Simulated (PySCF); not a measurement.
# NMR shielding calculation of C3H10Si2

System: C3H10Si2.
Method: GIAO PBE0/pcSseg-0 NMR shielding, non-relativistic, gas phase (PySCF 2.14.0).

The geometry comes from this level: PBE0-D3(BJ)/def2-SVP. Figures and captions count atoms from 1; the log counts them from 0 in places.

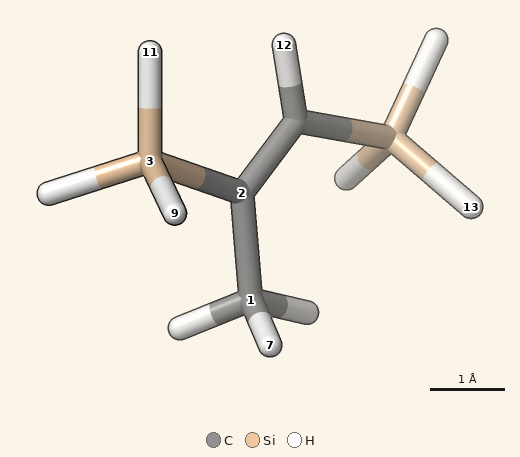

*The structure (stick view, seen at an oblique angle; atoms are numbered from 1 in the order of the input).*

### Input
```
{"job": {"kind": "nmr", "xc": "PBE0", "basis": "pcSseg-0", "pop": true}, "charge": 0, "multiplicity": 1}
C     -0.477596     1.419980     0.263617
C     -0.460116    -0.034469    -0.109088
Si    -2.091513    -0.797953    -0.666033
C      0.650776    -0.798804    -0.063427
Si     2.362328    -0.224957     0.462561
H     -1.171285     1.602557     1.101604
H     -0.835257     2.038864    -0.576576
H      0.513504     1.798126     0.559996
H     -2.609450    -0.091385    -1.880311
H     -3.127057    -0.653259     0.406011
H     -1.893732    -2.244780    -0.976194
H      0.559810    -1.854707    -0.352439
H      2.853164     0.908197    -0.383542
H      3.316254    -1.365907     0.322713
H      2.376643     0.235183     1.887034
```

The first line tells a small driver script what to run in PySCF; the rest is the geometry in Å.

Run as:
```bash
OMP_NUM_THREADS=1 python <driver script> task.json out
```

### The program's output
```
coarse grid: 12712 points
cycle   1  E = -697.8472680612  dE = -1.184e-02  |g| = 2.684e-01  |ddm| = 3.692e+00
cycle   2  E = -697.8456204896  dE =  1.648e-03  |g| = 2.780e-01  |ddm| = 6.718e-01
cycle   3  E = -697.8671712292  dE = -2.155e-02  |g| = 3.371e-02  |ddm| = 4.125e-01
cycle   4  E = -697.8673689601  dE = -1.977e-04  |g| = 2.236e-02  |ddm| = 6.584e-02
cycle   5  E = -697.8674951608  dE = -1.262e-04  |g| = 5.948e-03  |ddm| = 3.047e-02
cycle   6  E = -697.8675050309  dE = -9.870e-06  |g| = 8.563e-04  |ddm| = 9.352e-03
final grid: 111200 points
cycle   7  E = -697.9245999828  dE = -1.222e-05  |g| = 4.028e-03  |ddm| = 1.875e-02
cycle   8  E = -697.9245977204  dE =  2.262e-06  |g| = 4.910e-03  |ddm| = 1.251e-02
cycle   9  E = -697.9246044879  dE = -6.768e-06  |g| = 6.206e-04  |ddm| = 7.333e-03
cycle  10  E = -697.9246045866  dE = -9.870e-08  |g| = 1.149e-04  |ddm| = 7.705e-04
cycle  11  E = -697.9246045903  dE = -3.696e-09  |g| = 3.091e-05  |ddm| = 2.119e-04
cycle  12  E = -697.9246045906  dE = -2.524e-10  |g| = 8.747e-06  |ddm| = 4.883e-05
```

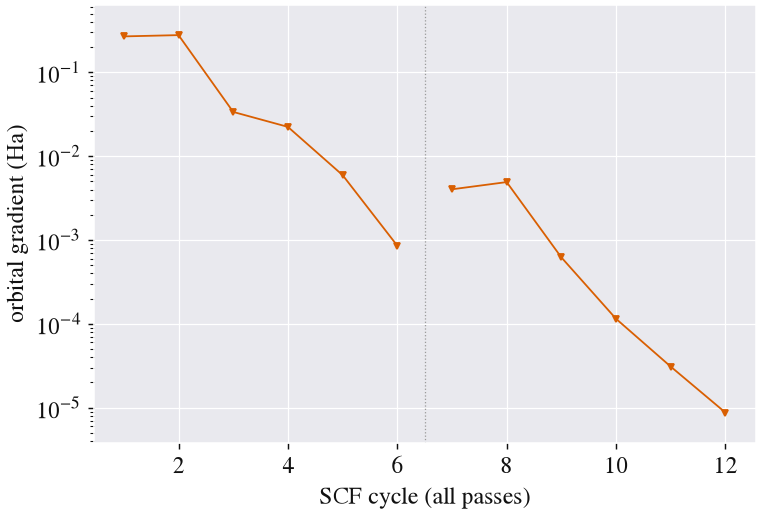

*Convergence of the self-consistent field: orbital gradient against the SCF cycle. The dotted line marks the change from a coarse to the final integration grid.*

The first 6 cycles use a coarse grid, the final grid takes over at cycle 7, and the field converges after 12 cycles in all.

```
converged SCF energy = -697.9246045906

GIAO shielding tensors (ppm)
atom      isotropic    diamagn.    paramagn.     s11        s22        s33       span
  0 C      163.994     248.246     -84.252    149.231    155.033    187.719     38.489
  1 C       32.850     264.446    -231.596    -92.540      7.738    183.353    275.894
  2 Si     438.871     880.581    -441.709    358.580    431.992    526.042    167.462
  3 C       48.401     262.801    -214.400    -66.498     52.983    158.717    225.215
  4 Si     469.453     879.709    -410.256    439.140    447.612    521.607     82.467
  5 H       30.881      30.330       0.551     26.826     29.530     36.287      9.461
  6 H       30.885      30.354       0.532     26.763     29.630     36.262      9.500
  7 H       30.745      31.099      -0.354     25.754     31.584     34.898      9.144
  8 H       28.368      28.696      -0.328     24.873     26.860     33.373      8.500
  9 H       28.366      28.696      -0.330     24.839     26.884     33.374      8.535
 10 H       28.599      29.281      -0.682     24.696     27.799     33.300      8.605
 11 H       26.702      33.760      -7.059     23.955     25.603     30.547      6.591
 12 H       28.400      28.580      -0.180     24.582     27.266     33.352      8.770
 13 H       28.730      28.606       0.124     25.167     26.980     34.043      8.876
 14 H       28.420      28.527      -0.107     24.611     27.162     33.486      8.875
```

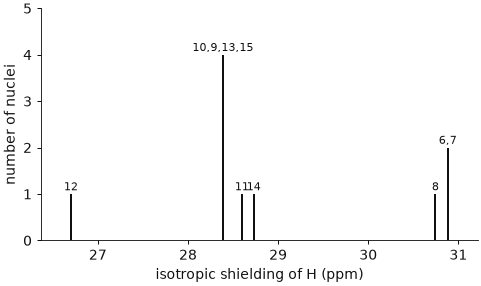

*Isotropic shieldings of the hydrogen nuclei in this fixed geometry, labelled by atom number; shielding grows to the right, so chemical shift grows to the left.*

The least shielded is H12 (26.7 ppm), the most shielded H7 (30.9 ppm).

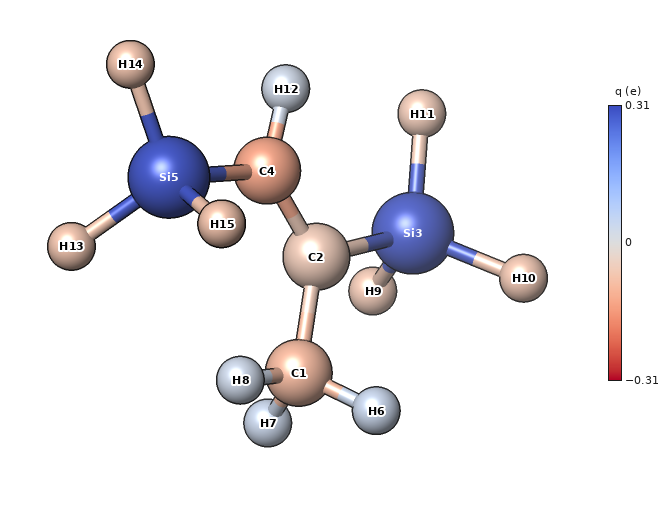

*Hirshfeld charges, as the colour of each atom (ball-and-stick view, seen at a tilt; atoms are numbered from 1 in the order of the input).*

By element: C −0.14 to −0.06, Si +0.30 and H −0.08 to +0.04 e.

### Summary

| quantity | value |
| --- | --- |
| outcome | converged |
| total energy | −697.924605 hartree |
| HOMO | −7.69 eV |
| LUMO | −0.72 eV |
| dipole moment | 0.52 D |
| isotropic shielding, C | 32.9 to 164.0 ppm |
| isotropic shielding, Si | 438.9 to 469.5 ppm |
| isotropic shielding, H | 26.7 to 30.9 ppm |
| hardware | 1 CPU thread, shared host |
| wall time | 4.5 s |
| peak memory | 0.48 GiB |

Hardware: one thread of Arm Neoverse V2. The machine was shared with other jobs.
